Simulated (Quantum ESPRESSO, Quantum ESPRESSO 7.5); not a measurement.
# C(100) 2×1, F on each dimer atom of both faces: a series in the number of layers

Wanted: a table for C(100) 2×1, F on each dimer atom of both faces against the number of layers, and what can be fitted to it.

Program: Quantum ESPRESSO 7.5. Level of theory: plane-wave DFT, PBE, GBRV ultrasoft pseudopotentials. Results are calculated unless marked as measured.

## Step 1: The starting structure

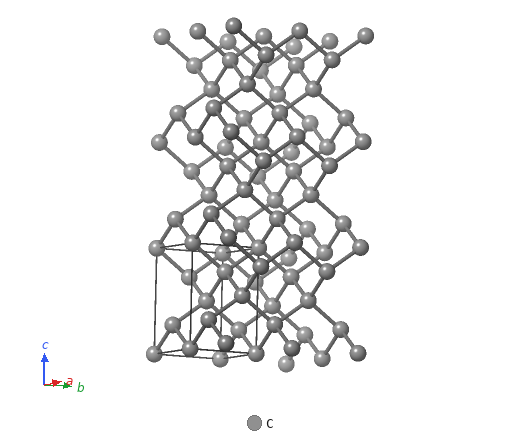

The starting structure, seen from the side, with the c axis up (carbon grey). 2×2×3 cells are drawn. Some periodic images of atoms are drawn too.

Set-up: All atoms relax in a periodic cell with 16 Å of vacuum in the starting cell; runs with a sawtooth field of 0 and 0.1 V/Å and a dipole correction follow on the relaxed atoms, and bands along a path. Fermi-Dirac smearing of 0.002 Ry. The slabs take the lattice constants of the bulk relaxed by the same program.

Members 9 and 11 took the same steps and show in the table alone.

## Step 2: Variable-cell relaxation of the reference

The bulk crystal is relaxed in cell and atoms; the members are built on its lattice constants.

File ref.vc.in:

```
&control
  prefix = 'ref.vc'
  outdir = './out'
  pseudo_dir = './pseudo'
  nstep = 40
  forc_conv_thr = 0.0003
  calculation = 'vc-relax'
/
&system
  ibrav = 0
  nat = 4
  ntyp = 1
  ecutwfc = 50
  ecutrho = 250
  occupations = 'smearing'
  smearing = 'fd'
  degauss = 0.002
/
&electrons
  conv_thr = 1e-09
  mixing_beta = 0.4
  electron_maxstep = 120
/
&ions
/
&cell
  press_conv_thr = 0.3
/
ATOMIC_SPECIES
  C   12.0110  c_pbe_v1.2.uspp.F.UPF
CELL_PARAMETERS angstrom
  2.52437120883597 0.00000000000000 0.00000000000000
  0.00000000000000 2.52437120883597 0.00000000000000
  0.00000000000000 0.00000000000000 3.57000000000000
ATOMIC_POSITIONS crystal
  C   0.000000000000 0.000000000000 0.000000000000
  C   0.500000000000 0.000000000000 0.250000000000
  C   0.500000000000 0.500000000000 0.500000000000
  C   0.000000000000 0.500000000000 0.750000000000
K_POINTS automatic
  9 9 6 0 0 0
```

Run with:

```sh
OMP_NUM_THREADS=1 mpirun -n 4 pw.x -nk 4 -in ref.vc.in > ref.vc.out
```

The program printed:

```text
Program PWSCF v.7.5 starts
[citation notice left out]

     Parallel version (MPI & OpenMP), running on       4 processor cores
     Number of MPI processes:                 4
     Threads/MPI process:                     1

     MPI processes distributed on     1 nodes
[...]
Current dimensions of program PWSCF are:
     Max number of different atomic species (ntypx) = 10
     Max number of k-points (npk) =  40000
     Max angular momentum in pseudopotentials (lmaxx) =  4
     Found identity + ( -0.5000 -0.5000 -0.5000) symmetry
     This is a supercell, fractional translations are disabled
     Message from routine setup:
     using ibrav=0 with symmetry is DISCOURAGED, use correct ibrav instead

     K-points division:     npool     =       4
     Subspace diagonalization in iterative solution of the eigenvalue problem:
     a serial algorithm will be used

     G-vector sticks info
     --------------------
     sticks:   dense  smooth     PW     G-vecs:    dense   smooth      PW
     Sum         441     357    121                10169     7387    1337

     Using Slab Decomposition

     bravais-lattice index     =            0
     lattice parameter (alat)  =       4.7704  a.u.
     unit-cell volume          =     153.5222 (a.u.)^3
     number of atoms/cell      =            4
     number of atomic types    =            1
     number of electrons       =        16.00
     number of Kohn-Sham states=           12
     kinetic-energy cutoff     =      50.0000  Ry
     charge density cutoff     =     250.0000  Ry
     scf convergence threshold =      1.0E-09
     mixing beta               =       0.4000
     number of iterations used =            8  plain     mixing
     energy convergence thresh.=      1.0E-04
     force convergence thresh. =      3.0E-04
     press convergence thresh. =      3.0E-01
     Exchange-correlation= SLA  PW   PBE  PBE
                           (   1   4   3   4   0   0   0)
     nstep                     =           40

     celldm(1)=   4.770370  celldm(2)=   0.000000  celldm(3)=   0.000000
     celldm(4)=   0.000000  celldm(5)=   0.000000  celldm(6)=   0.000000

     crystal axes: (cart. coord. in units of alat)
               a(1) = (   1.000000   0.000000   0.000000 )
               a(2) = (   0.000000   1.000000   0.000000 )
               a(3) = (   0.000000   0.000000   1.414214 )

     reciprocal axes: (cart. coord. in units 2 pi/alat)
               b(1) = (  1.000000  0.000000  0.000000 )
               b(2) = (  0.000000  1.000000  0.000000 )
               b(3) = (  0.000000  0.000000  0.707107 )

     PseudoPot. # 1 for C  read from file:
     ./pseudo/c_pbe_v1.2.uspp.F.UPF
     Pseudo is Ultrasoft + core correction, Zval =  4.0
     Generated by new atomic code, or converted to UPF format
     Using radial grid of  721 points,  4 beta functions with:
                l(1) =   0
                l(2) =   0
                l(3) =   1
                l(4) =   1
     Q(r) pseudized with  8 coefficients,  rinner =    1.100   1.100   1.100

     atomic species   valence    mass     pseudopotential
     C                 4.00    12.01100     C ( 1.00)

      8 Sym. Ops. (no inversion) found

   Cartesian axes

     site n.     atom                  positions (alat units)
         1        C      tau(   1) = (   0.0000000   0.0000000   0.0000000  )
         2        C      tau(   2) = (   0.5000000   0.0000000   0.3535534  )
         3        C      tau(   3) = (   0.5000000   0.5000000   0.7071068  )
         4        C      tau(   4) = (   0.0000000   0.5000000   1.0606602  )

     number of k points=    60  Fermi-Dirac smearing, width (Ry)=  0.0020
                       cart. coord. in units 2pi/alat
        k(    1) = (   0.0000000   0.0000000   0.0000000), wk =   0.0041152
        k(    2) = (   0.0000000   0.0000000   0.1178511), wk =   0.0082305
        k(    3) = (   0.0000000   0.0000000   0.2357023), wk =   0.0082305
        k(    4) = (   0.0000000   0.0000000  -0.3535534), wk =   0.0041152
        k(    5) = (   0.0000000   0.1111111   0.0000000), wk =   0.0164609
        k(    6) = (   0.0000000   0.1111111   0.1178511), wk =   0.0329218
        k(    7) = (   0.0000000   0.1111111   0.2357023), wk =   0.0329218
        k(    8) = (   0.0000000   0.1111111  -0.3535534), wk =   0.0164609
        k(    9) = (   0.0000000   0.2222222   0.0000000), wk =   0.0164609
        k(   10) = (   0.0000000   0.2222222   0.1178511), wk =   0.0329218
[...]
k(   60) = (   0.4444444   0.4444444  -0.3535534), wk =   0.0164609

     Dense  grid:    10169 G-vectors     FFT dimensions: (  25,  25,  36)

     Smooth grid:     7387 G-vectors     FFT dimensions: (  24,  24,  32)

     Estimated max dynamical RAM per process >      11.75 MB

     Estimated total dynamical RAM >      39.55 MB

     Initial potential from superposition of free atoms

     starting charge      15.9998, renormalised to      16.0000
     Starting wfcs are   16 randomized atomic wfcs

     total cpu time spent up to now is        0.3 secs

     per-process dynamical memory:    12.7 Mb

     Self-consistent Calculation

     iteration #  1     ecut=    50.00 Ry     beta= 0.40
     Davidson diagonalization with overlap
     ethr =  1.00E-02,  avg # of iterations =  2.7

     total cpu time spent up to now is        0.6 secs

     total energy              =     -45.93794574 Ry
     estimated scf accuracy    <       0.22717678 Ry

     iteration #  2     ecut=    50.00 Ry     beta= 0.40
[...]
total energy              =     -45.91817797 Ry
     estimated scf accuracy    <       0.05978099 Ry

     iteration #  3     ecut=    50.00 Ry     beta= 0.40
[...]
total energy              =     -45.92339565 Ry
     estimated scf accuracy    <       0.00052016 Ry

     iteration #  4     ecut=    50.00 Ry     beta= 0.40
[...]
total energy              =     -45.92357482 Ry
     estimated scf accuracy    <       0.00004511 Ry

     iteration #  5     ecut=    50.00 Ry     beta= 0.40
[...]
total energy              =     -45.92358306 Ry
     estimated scf accuracy    <       0.00000122 Ry

     iteration #  6     ecut=    50.00 Ry     beta= 0.40
[...]
total energy              =     -45.92358339 Ry
     estimated scf accuracy    <       0.00000017 Ry

[...]
C                0.5000000000       -0.0000000000        0.2500000039
C                0.5000000000        0.5000000000        0.5000000000
C                0.0000000000        0.5000000000        0.7499999961
End final coordinates

[...]
Final scf calculation at the relaxed structure.
     The G-vectors are recalculated for the final unit cell
     Results may differ from those at the preceding step.

     G-vector sticks info
     --------------------
     sticks:   dense  smooth     PW     G-vecs:    dense   smooth      PW
     Sum         441     357    121                10169     7387    1337

     Using Slab Decomposition

     bravais-lattice index     =            0
     lattice parameter (alat)  =       4.7704  a.u.
     unit-cell volume          =     153.7208 (a.u.)^3
     number of atoms/cell      =            4
     number of atomic types    =            1
     number of electrons       =        16.00
     number of Kohn-Sham states=           12
     kinetic-energy cutoff     =      50.0000  Ry
     charge density cutoff     =     250.0000  Ry
     scf convergence threshold =      1.0E-09
     mixing beta               =       0.4000
     number of iterations used =            8  plain     mixing
     press convergence thresh. =      3.0E-01
     Exchange-correlation= SLA  PW   PBE  PBE
                           (   1   4   3   4   0   0   0)

     celldm(1)=   4.770370  celldm(2)=   0.000000  celldm(3)=   0.000000
     celldm(4)=   0.000000  celldm(5)=   0.000000  celldm(6)=   0.000000

     crystal axes: (cart. coord. in units of alat)
               a(1) = (   1.000434   0.000000   0.000000 )
               a(2) = (   0.000000   1.000434   0.000000 )
               a(3) = (   0.000000   0.000000   1.414815 )

     reciprocal axes: (cart. coord. in units 2 pi/alat)
               b(1) = (  0.999566 -0.000000  0.000000 )
               b(2) = ( -0.000000  0.999566  0.000000 )
               b(3) = (  0.000000  0.000000  0.706806 )

     PseudoPot. # 1 for C  read from file:
     ./pseudo/c_pbe_v1.2.uspp.F.UPF
     Pseudo is Ultrasoft + core correction, Zval =  4.0
     Generated by new atomic code, or converted to UPF format
     Using radial grid of  721 points,  4 beta functions with:
                l(1) =   0
                l(2) =   0
                l(3) =   1
                l(4) =   1
     Q(r) pseudized with  8 coefficients,  rinner =    1.100   1.100   1.100

     atomic species   valence    mass     pseudopotential
     C                 4.00    12.01100     C ( 1.00)

      8 Sym. Ops. (no inversion) found

   Cartesian axes

     site n.     atom                  positions (alat units)
         1        C      tau(   1) = (   0.0000000   0.0000000   0.0000000  )
         2        C      tau(   2) = (   0.5002169   0.0000000   0.3537037  )
         3        C      tau(   3) = (   0.5002169   0.5002169   0.7074075  )
         4        C      tau(   4) = (   0.0000000   0.5002169   1.0611112  )

     number of k points=    60  Fermi-Dirac smearing, width (Ry)=  0.0020
                       cart. coord. in units 2pi/alat
        k(    1) = (   0.0000000   0.0000000   0.0000000), wk =   0.0041152
        k(    2) = (   0.0000000   0.0000000   0.1178010), wk =   0.0082305
        k(    3) = (   0.0000000   0.0000000   0.2356021), wk =   0.0082305
        k(    4) = (   0.0000000   0.0000000  -0.3534031), wk =   0.0041152
        k(    5) = (  -0.0000000   0.1110629   0.0000000), wk =   0.0164609
        k(    6) = (  -0.0000000   0.1110629   0.1178010), wk =   0.0329218
        k(    7) = (  -0.0000000   0.1110629   0.2356021), wk =   0.0329218
        k(    8) = (  -0.0000000   0.1110629  -0.3534031), wk =   0.0164609
        k(    9) = (  -0.0000000   0.2221258   0.0000000), wk =   0.0164609
        k(   10) = (  -0.0000000   0.2221258   0.1178010), wk =   0.0329218
[...]
k(   60) = (   0.4442517   0.4442517  -0.3534031), wk =   0.0164609

     Dense  grid:    10169 G-vectors     FFT dimensions: (  25,  25,  36)

     Smooth grid:     7387 G-vectors     FFT dimensions: (  24,  24,  32)

     Estimated max dynamical RAM per process >      11.83 MB

     Estimated total dynamical RAM >      39.87 MB

     Initial potential from superposition of free atoms

     starting charge      15.9998, renormalised to      16.0000
     Starting wfcs are   16 randomized atomic wfcs

     total cpu time spent up to now is        4.8 secs

     per-process dynamical memory:    12.8 Mb

     Self-consistent Calculation

     iteration #  1     ecut=    50.00 Ry     beta= 0.40
     Davidson diagonalization with overlap
     c_bands:  1 eigenvalues not converged
     ethr =  1.00E-06,  avg # of iterations = 13.4

     total cpu time spent up to now is        5.5 secs

     total energy              =     -45.93614349 Ry
     estimated scf accuracy    <       0.23284977 Ry

[...]
iteration #  7     ecut=    50.00 Ry     beta= 0.40
[...]
End of self-consistent calculation

          k = 0.0000 0.0000 0.0000 (   919 PWs)   bands (ev):

    -8.1258   0.5543   0.5543   6.9997   6.9997  13.2725  13.2725  13.2726
    18.0450  18.0450  18.8537  18.8539

          k = 0.0000 0.0000 0.1178 (   919 PWs)   bands (ev):

    -7.8704  -1.9611   3.3067   7.2485   7.2485  12.3664  12.3664  12.6600
    17.5008  18.6596  19.1851  19.9785

          k = 0.0000 0.0000 0.2356 (   915 PWs)   bands (ev):

    -7.1078  -4.1202   6.1189   7.9839   7.9839  10.7123  10.7123  11.0400
    17.4336  18.1992  21.0238  22.2708

          k = 0.0000 0.0000-0.3534 (   912 PWs)   bands (ev):

    -5.8499  -5.8499   8.7720   8.7720   9.1684   9.1684   9.1684   9.1684
    17.7186  17.7186  23.5173  23.5173

          k =-0.0000 0.1111 0.0000 (   929 PWs)   bands (ev):

    -7.8988   0.6243   0.7581   5.9651   7.1889  12.1088  12.4062  13.1311
    18.2291  19.0842  19.5165  19.7735

          k =-0.0000 0.1111 0.1178 (   927 PWs)   bands (ev):

    -7.6440  -1.7725   3.2821   6.3268   7.4322  10.7200  12.3238  12.7088
    18.1516  19.4790  20.0684  20.2887

[...]
the Fermi energy is    14.8053 ev

!    total energy              =     -45.92358818 Ry
     estimated scf accuracy    <          3.8E-10 Ry
     smearing contrib. (-TS)   =       0.00000000 Ry
     internal energy E=F+TS    =     -45.92358818 Ry

     The total energy is F=E-TS. E is the sum of the following terms:
     one-electron contribution =      16.01282855 Ry
     hartree contribution      =       3.87464533 Ry
     xc contribution           =     -14.73040792 Ry
     ewald contribution        =     -51.08065414 Ry

     convergence has been achieved in   7 iterations

     Forces acting on atoms (cartesian axes, Ry/au):

     atom    1 type  1   force =     0.00000000    0.00000000    0.00000000
     atom    2 type  1   force =     0.00000000    0.00000000   -0.00000009
     atom    3 type  1   force =     0.00000000    0.00000000    0.00000000
     atom    4 type  1   force =     0.00000000    0.00000000    0.00000009

     Total force =     0.000000     Total SCF correction =     0.000004
     SCF correction compared to forces is large: reduce conv_thr to get better values

     Computing stress (Cartesian axis) and pressure

          total   stress  (Ry/bohr**3)                   (kbar)     P=        0.00
   0.00000009   0.00000000   0.00000000            0.01        0.00        0.00
   0.00000000   0.00000009   0.00000000            0.00        0.01        0.00
   0.00000000   0.00000000  -0.00000012            0.00        0.00       -0.02

[...]
=------------------------------------------------------------------------------=
   JOB DONE.
=------------------------------------------------------------------------------=
```

The job ended after 7.6 s (4 MPI ranks of Arm Neoverse V1, shared host; peak memory 0.19 GiB).

Little changed from the start: no atom moved by 0.005 Å and no cell edge by 0.1 %.

 The last row is no step: it is a fresh SCF in the final cell with a new plane-wave basis, -0 meV from the row before.

Read from the output:

```
free energy  : -624.8222 eV
Fermi energy : 14.81 eV
```

(Part 1 of 11 ends here.)

[Logs are printed without paths, hosts, clocks, repeated set-up lines and the standing remarks that a program may print on its own settings, such as how far it seeks lower states.]

[Hosts, paths, dates, database ids (printed as entryN), source tags and the programs' standing remarks are cut or masked in the printed files.]

[Maps of the electrostatic potential energy from the unnamed code leave out the sawtooth potential of an applied field or a dipole correction, so their vacuum need not be flat; planar profiles and work functions include it.]
